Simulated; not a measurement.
ZrNH₅SOF₂: several calculations on one system

**1. Relaxation**

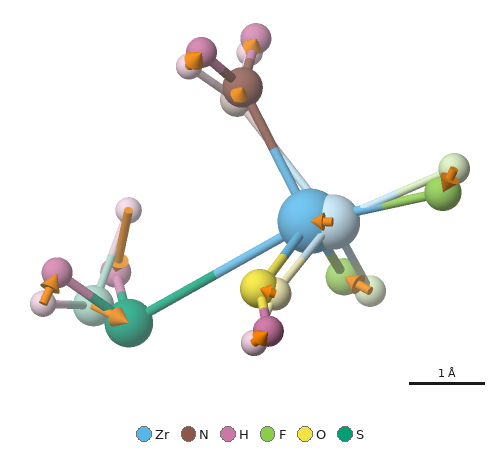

This is a relaxation of ZrNH5SOF2. The starting structure is drawn faded, the final one solid; orange arrows show the displacements, at their true length. The two geometries are superimposed by the best rigid fit.

The picture is a ball-and-stick view, seen at a tilt.

The run was meant to prepare an end point of a later path (reaction) calculation, from a guessed geometry; whether the relaxed structure still is that end point isn't judged here.

These are results of an electronic-structure code, RKS PBE0/def2-SVP, not measurements.

Input file:
```yaml
crystal:
  periodic: [false, false, false]
  atoms:
    - { symbol: Zr, position_ang: [0.161125, -0.099457, 0.101559] }
    - { symbol: "N", position_ang: [-0.031408, 0.010495, 2.245823] }
    - { symbol: H, position_ang: [-0.121003, -0.790986, 2.867222] }
    - { symbol: H, position_ang: [0.26477, 0.811835, 2.800611] }
    - { symbol: F, position_ang: [2.019345, -0.214498, -0.309916] }
    - { symbol: F, position_ang: [-0.373675, 1.554516, -0.686456] }
    - { symbol: O, position_ang: [-0.636109, -1.723625, -0.502173] }
    - { symbol: H, position_ang: [-1.072487, -2.417766, -0.997289] }
    - { symbol: S, position_ang: [-3.394484, 0.376912, 1.184098] }
    - { symbol: H, position_ang: [-3.615662, -0.94128, 1.388806] }
    - { symbol: H, position_ang: [-2.243612, 0.356056, 1.953514] }
basis:
  gaussian: { orbitals: def2-SVP }
hamiltonian:
  xc: pbe0
relax:
  f_tol: 0.03
  max_steps: 50
```

Command:
```bash
dft run input.yaml --threads 4 --pin off --max-ram 5120MiB --backend cpu --events-out ev --progress --plain --runs-dir out
```

Question: Atoms of which element are displaced furthest, and by how much?

Answer: Hydrogen: up to 1.26 Å, against 0.67 Å for sulfur.

Question: Describe the change and its energy.

Answer: Over 23 accepted moves (25 points after the start) the energy falls by 4.80 kcal/mol. Largest force component: 1.7 eV/Å at the start, 0.015 eV/Å at the end. The line search rejected the trial steps at points 4, 14 of the run, counted from 0. The largest move after the best rigid fit is that of H11, 1.26 Å. By element the largest moves are H 1.26 Å, S 0.67 Å, F 0.45 Å, Zr 0.31 Å, N 0.30 Å, O 0.22 Å. Some distances before and after: Zr1–S9 3.747 → 3.001 Å, Zr1–H11 3.069 → 3.497 Å, Zr1–N2 2.156 → 2.033 Å, S9–H11 1.385 → 1.350 Å. New bonds form, among them: Zr1–S9 (3.75 → 3.00 Å). Among the angles between lasting bonds that change: Zr1–O7–H8 166.2° → 151.5°, F6–Zr1–O7 119.3° → 128.4°, F5–Zr1–F6 103.7° → 96.7°.

Limits of the set-up: the start holds two separate molecules, 2.3 Å apart at their closest, whose relative position is a soft coordinate and is computed without a dispersion correction.

**2. Relaxation**

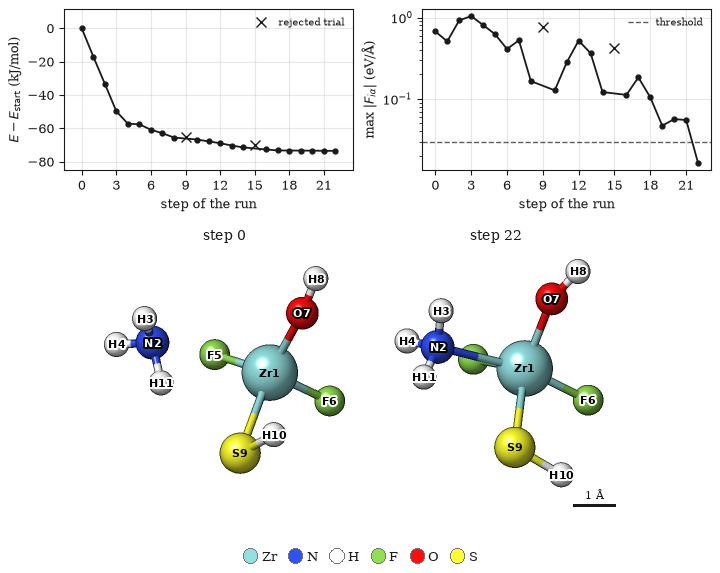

First and last geometry of a relaxation of ZrNH$_{5}$SOF$_{2}$, with the history of the run. Style: ball-and-stick. Shown at a tilt.

The run was meant to prepare an end point of a later path (reaction) calculation, from a guessed geometry; whether the relaxed structure still is that end point isn't judged here.

Level of theory: RKS PBE0/def2-SVP. Set-up: no spin polarisation; force threshold 0.03 eV/Å; at most 50 steps.

Q: Did the run converge, and what did it change?

A: It converged. After 20 accepted moves (22 points after the start) the energy has fallen by 73.4 kJ/mol. The largest force component goes from 0.68 to 0.016 eV/Å. The line search rejected the trial steps at points 9, 15 of the run, counted from 0. H10 moves most after the best rigid fit: 1.35 Å. Largest moves by element: H 1.35 Å, O 0.63 Å, F 0.62 Å, Zr 0.55 Å, S 0.55 Å, N 0.41 Å. Some distances before and after: Zr1–H3 4.163 → 2.965 Å, Zr1–H4 3.925 → 2.928 Å, Zr1–N2 3.393 → 2.443 Å, Zr1–H11 3.350 → 3.024 Å. New bonds form, among them: Zr1–N2 (3.39 → 2.44 Å). Bond angles that change, for instance: F6–Zr1–S9 105.1° → 94.5°, Zr1–O7–H8 168.5° → 158.8°, F5–Zr1–S9 112.3° → 121.4°. Among other motions, groups turn about Zr1–S9 by about 90°.

Limits of the set-up: the start holds two separate molecules, 2.6 Å apart at their closest, whose relative position is a soft coordinate and is computed without a dispersion correction.

**3. Path**

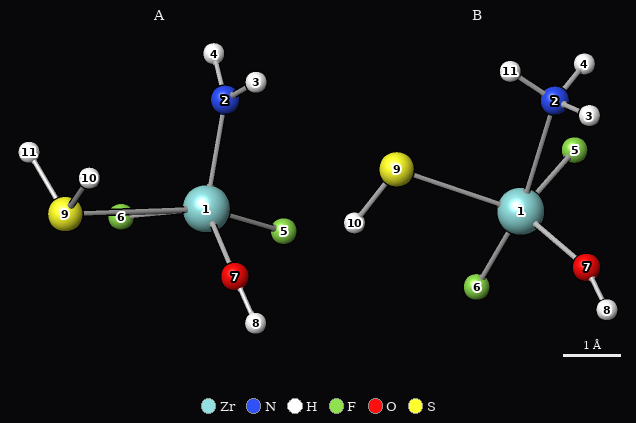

The two relaxed end points of a path for ZrNH$_{5}$SOF$_{2}$. Style: ball-and-stick. Shown at a tilt.

These are results of an electronic-structure code, RKS PBE0/def2-SVP, not measurements.

Settings: 5 movable images; climbing image; force threshold 0.03 eV/Å; iteration limit 60.

Start:
```xyz
11

Zr   -0.0948   -0.1176    0.2797
N     0.1979   -0.2080    2.2892
H     0.2230   -1.0506    2.8592
H     0.5280    0.5696    2.8580
F     1.6628   -0.0978   -0.4929
F    -0.6118    1.6582   -0.2893
O    -0.7523   -1.8246   -0.3569
H    -0.8020   -2.5134   -1.0204
S    -3.0572    0.1244    0.6946
H    -3.2488   -0.7851    1.6731
H    -3.0880    1.1671    1.5515
```

End:
```xyz
11

Zr   -0.7277   -0.0083    0.0607
N    -0.2639   -0.3257    2.4385
H    -0.0396   -1.3007    2.6394
H     0.5564    0.2320    2.6811
F     0.8177    1.1155    0.3103
F    -1.3025    0.5261   -1.6863
O    -0.2940   -1.8691   -0.1327
H    -0.2894   -2.7502   -0.5059
S    -2.9165    0.5206    1.1561
H    -3.5663    0.8340    0.0141
H    -1.0174   -0.0519    3.0705
```

**Predict the minimum-energy path and its barrier.**

Forward barrier 0.18 eV, backward barrier 1.32 eV, with image 2 at the top; the reaction energy is −1.14 eV. A hydrogen atom shifts from one atom to another. Breaking: S9–H11 (1.35 → 1.51 at the top → 2.76 Å). Forming: N2–H11 (3.64 → 1.53 at the top → 1.02 Å). The band converged in 38 iterations. The largest component of the band force went from 47 to 0.03 eV/Å. The climbing image converged on the top of the path. Its vibrational analysis gives one imaginary mode (541i cm⁻¹), as a transition state must have.

Energies of the converged images:

```csv
image,path (Å),E (eV)
0,0.00,0.000
1,1.19,0.039
2,2.37,0.181
3,3.66,-0.837
4,4.94,-0.968
5,6.22,-1.041
6,7.51,-1.144
```

The geometry at the top of the path:

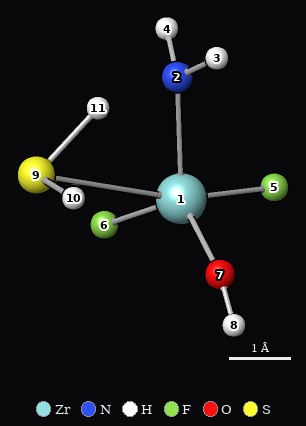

Cost: 13 min on 4 threads of Intel(R) Xeon(R) Platinum 8259CL CPU @ 2.50GHz (Skylake/Cascade Lake) (shared host), peak memory 0.41 GiB.
